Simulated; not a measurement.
# Band gap of InGa2As2P (zincblende [001] superlattice) from density functionals to GW, part 2 of 2

Which level of theory is worth its cost for the gap of InGa2As2P (zincblende [001] superlattice)?

Density functionals, hybrids and G0W0, plane waves, PAW. Known limits of the many-body steps: not at the basis limit; screening runs away on this mesh; no spin-orbit coupling; coarse k mesh.

So far. Step 3 (PBEsol+SOC on the 6×6×2 mesh): The gap stands −0.06 eV against PBEsol. Step 4 (HSE06 on the 4×4×2 mesh): The gap stands +0.92 eV against PBEsol.

In doubt: masses and optical values from hybrid runs of this build are listed as unsure (step 6), which bears on the screening that GW takes from such a start.

## (5) G0W0@PBEsol, 4×4×2 mesh, 1178 empty bands, screening to 150 eV, PAW set soft_1 files

G0W0 replaces the xc potential by the self-energy, built once from these orbitals. Only a window of levels is corrected, while the sums run over the empty bands that the input names. This step takes PAW set soft_1 files.

This step: G0W0 on PBEsol, plane waves, PAW; PAW set soft_1.

Input file input.yaml:

```yaml
crystal:
  lattice:
    - [4.0538311989, 0.0, 0.0]
    - [0.0, 4.0469425135, 0.0]
    - [0.0, 0.0, 17.2224778449]
  atoms:
    - { symbol: In, position: [0.0, 0.0, 0.0484325628] }
    - { symbol: P, position: [0.5, 0.0, 0.1359450208] }
    - { symbol: In, position: [0.5, 0.5, 0.2238114049] }
    - { symbol: P, position: [0.0, 0.5, 0.3121398868] }
    - { symbol: Ga, position: [0.0, 0.0, 0.3867918789] }
    - { symbol: As, position: [0.5, 0.0, 0.4678000938] }
    - { symbol: Ga, position: [0.5, 0.5, 0.5489188677] }
    - { symbol: As, position: [0.0, 0.5, 0.6299707883] }
    - { symbol: Ga, position: [0.0, 0.0, 0.7112555819] }
    - { symbol: As, position: [0.5, 0.0, 0.7923020257] }
    - { symbol: Ga, position: [0.5, 0.5, 0.8737366578] }
    - { symbol: As, position: [0.0, 0.5, 0.9539022846] }
kpoints:
  mp_grid: { grid: [4, 4, 2] }
hamiltonian:
  xc: pbesol
  pseudopotentials: { kind: paw, paw: { folder: soft_1 }, xc_functional: pbe }
scf:
  occupations: { method: fixed }
gw:
  n_empty_bands: 1178
  ecut_chi: 150.0
  qp_bands: [v4, c4]
  qp_kpoints: band_edges
  screening: { model: contour_deformation }
```

The run is started by

```sh
$ dft run input.yaml --threads 3 --pin off --max-ram 92160MiB --backend cuda --events-out ev --progress --plain --runs-dir out --devices 1 --max-vram 13GiB
```

Numbers of over 12 decimals in the logs are rounded to 6 here.

The log of the run:

```text
GPUs: using 1 of 1 available (devices: 1).
[...]
GPU FFT provider: cuFFT
GPU libraries: cuBLAS 13.8.2, cuFFT 12.4.0, cuSOLVER 12.3.4
Crystal: 12 atoms, lattice volume = 282.545 Å³
Basis set: ecut = 420 eV, 5545 PW (Γ)
Bands: 89, of which v1, the nominal top of the filled ones, is band 74 counted from 1 (73 counted from 0)
Symmetry: 4 space group operations
[...]
k-points: 18 of 32
[...]
0    78      9.0972    -7.3901    -3.9312   -11.3743  0.7575     9.1502     9.1500  root
[...]
17    75      9.2537    -7.0460    -3.8139   -10.8601  0.7609     9.2540     9.2540  root
    17    76      9.3212    -7.0649    -3.8510   -10.9216  0.7601     9.3269     9.3269  root
    17    77      9.4566    -6.9834    -3.8486   -10.8227  0.7610     9.4473     9.4473  root
    17    78      9.5120    -7.0076    -3.8805   -10.8842  0.7605     9.5082     9.5082  root
[key lines of the parts left out:]
SCF converged after 12 iterations
Free energy (F): -46758.965870 eV
Fermi energy:    7.559403 eV
```

It took 3.5 min on 1 × NVIDIA H100 80GB HBM3 (shared by 6 runs) with 3 threads of AMD EPYC 7R13 (Zen 3), shared host; peak memory 7.4 GiB.

This step gave:

| Property | Result |
| --- | --- |
| bands summed | 1252 |
| RPA ε∞ on this mesh (eigenvalues) | 53.56, 79.03, 143.3 |
| plane waves in the screening matrix | 1147 |
| G0W0 gap on the mesh | 0.9762 eV |
| k of the valence top | 0, 0, 0 |
| k of the conduction bottom | 0, 0, 0 |
| starting gap on the mesh | 0.3084 eV |
| least direct G0W0 gap on the computed points | 0.9762 eV |

The gap on the mesh goes from 0.31 eV to 0.98 eV, a correction of +0.67 eV. Between the two edge states, bare exchange in place of the xc potential would open the gap by 5.30 eV, and correlation takes back 4.63 eV.

## (6) G0W0@HSE06, 4×4×2 mesh, 547 empty bands, screening to 90 eV, PAW set soft_1 files

One-shot GW remembers its start. Another functional's orbitals and levels show by how much. Bands and cutoff are not those of the step before, so part of the change comes from them.

This step: G0W0 on HSE06, plane waves, PAW; PAW set soft_1.

input.yaml: that of step 5 with these lines changed.

```diff
@@ -21,4 +21,4 @@
 hamiltonian:
-  xc: pbesol
-  pseudopotentials: { kind: paw, paw: { folder: soft_1 }, xc_functional: pbe }
+  xc: hse06
+  pseudopotentials: { kind: paw, paw: { folder: soft_1 } }
 scf:
@@ -26,4 +26,4 @@
 gw:
-  n_empty_bands: 1178
-  ecut_chi: 150.0
+  n_empty_bands: 547
+  ecut_chi: 90
   qp_bands: [v4, c4]
```

The log of the run:

```text
GPUs: using 1 of 1 available (devices: 1).
[...]
GPU FFT provider: cuFFT
GPU libraries: cuBLAS 13.8.2, cuFFT 12.4.0, cuSOLVER 12.3.4
Crystal: 12 atoms, lattice volume = 282.545 Å³
Basis set: ecut = 420 eV, 5545 PW (Γ)
Bands: 89, of which v1, the nominal top of the filled ones, is band 74 counted from 1 (73 counted from 0)
Symmetry: 4 space group operations
[...]
k-points: 18 of 32
[...]
0    77      9.3868    -7.2755    -3.6095   -10.8485  0.8001     9.3503     9.3503  root
     0    78      9.5687    -7.0720    -3.6474   -10.6765  0.8009     9.5258     9.5258  root
[...]
17    75      9.6832    -6.7038    -3.5594   -10.1669  0.8036     9.5870     9.5868  root
    17    76      9.7636    -6.7135    -3.5988   -10.2145  0.8026     9.6660     9.6658  root
    17    77      9.8976    -6.6474    -3.5982   -10.1291  0.8033     9.7812     9.7810  root
    17    78      9.9651    -6.6629    -3.6322   -10.1778  0.8026     9.8480     9.8477  root
[key lines of the parts left out:]
Free energy (F): -47283.290482 eV
Fermi energy:    7.267687 eV
```

Elapsed: 5.1 min, on 1 × NVIDIA H100 80GB HBM3 (shared by 6 runs) with 3 threads; peak memory 4.3 GiB.

Numbers from this step:

```
bands summed                                 : 621
RPA ε∞ on this mesh (eigenvalues)            : 10.29, 12.43, 12.81
plane waves in the screening matrix          : 527
G0W0 gap on the mesh                         : 1.517 eV
k of the valence top                         : 0, 0, 0
k of the conduction bottom                   : 0, 0, 0
starting gap on the mesh                     : 1.239 eV
least direct G0W0 gap on the computed points : 1.517 eV
```

Against the run with 4×4×2 mesh, 1178 empty bands, screening to 150 eV, PAW set soft_1 files on PBEsol, the gap moves by +0.54 eV, while the start moved by +0.93 eV.

## (7) The ladder

Times are wall times on 1 × NVIDIA H100 80GB HBM3 (shared by 6 runs) with 3 threads of AMD EPYC 7R13 (Zen 3), shared host, good to a factor of about two. G0W0 rows are gaps on the mesh, lowered by the amount that the mesh misses the start's edges, a rough step that assumes the same correction there, and left as they are where G0W0 moved an edge. Each GW time includes its own self-consistent start, and the row with a band path holds that path's cost.

```csv
level,mesh,"empty bands, cutoff",gap (eV),least direct gap (eV),time
PBEsol,6×6×2,-,0.32,0.32,24 s
PBEsol+SOC,6×6×2,-,0.26,0.26,22 s
HSE06,4×4×2,-,1.24,1.24,90 s
G0W0@PBEsol,4×4×2,"1178, 150 eV",0.98,-,3.5 min
G0W0@HSE06,4×4×2,"547, 90 eV",1.52,-,5.1 min
```

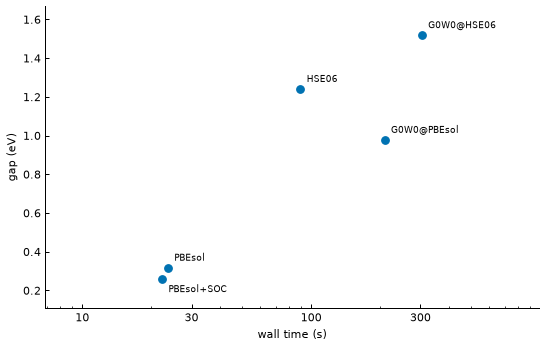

Gap against wall time for each level.

## (8) What came out

```json
{
  "PBEsol": "0.32 eV",
  "PBEsol+SOC": "0.26 eV",
  "HSE06": "1.24 eV",
  "G0W0@PBEsol": "0.98 eV (1252 bands)",
  "G0W0@HSE06": "1.52 eV (621 bands)",
  "how G0W0 is read": "gap on the mesh, lowered by the amount that the mesh misses the start's edges, a rough step that assumes the same correction there",
  "known limits": "not at the basis limit; screening runs away on this mesh; no spin-orbit coupling; coarse k mesh"
}
```

The G0W0 values span 0.54 eV over their starting points, which themselves span 0.93 eV; the highest and lowest are at different counts of bands, so the spread is not like for like. Spin-orbit coupling changes the PBEsol gap by −0.06 eV; only rows marked SOC hold it. The G0W0 rows differ in bands and cutoff, so their differences hold a basis part of either sign. Bands and cutoff are finite, so the gap is not at the basis limit. The miss can reach some tenths of an eV and take either sign; the mesh is an error of its own. The 4×4×2 mesh is coarse for this cell (its supercell is 16 Å along the shortest edge). The RPA ε∞ on it, from the PBEsol start, is 53.56, 79.03 and 143.29; such meshes misread the long-range screening, most where the gap is narrow. For the PBEsol start: On this mesh the RPA ε∞ passes 90, more than nearly any semiconductor shows; a coarse mesh does this where one point with a narrow direct gap carries much weight. The screening is then too strong, and the G0W0 gap should not be taken as the material's.

[Paths, hosts, dates, memory and timing lines, banners, echoed tables and standing remarks are left out of the program output.]

[Logs are printed without paths, hosts, clocks, repeated set-up lines and the standing remarks that a program may print on its own settings, such as how far it seeks lower states.]

[Runs of the session that timed out or met a known fault of the program may be left out.]

[Cells called generated may have been cut or substituted from an entry of the Crystallography Open Database or the Materials Project.]

[Hosts, paths, dates, database ids (printed as entryN), source tags and the programs' standing remarks are cut or masked in the printed files.]
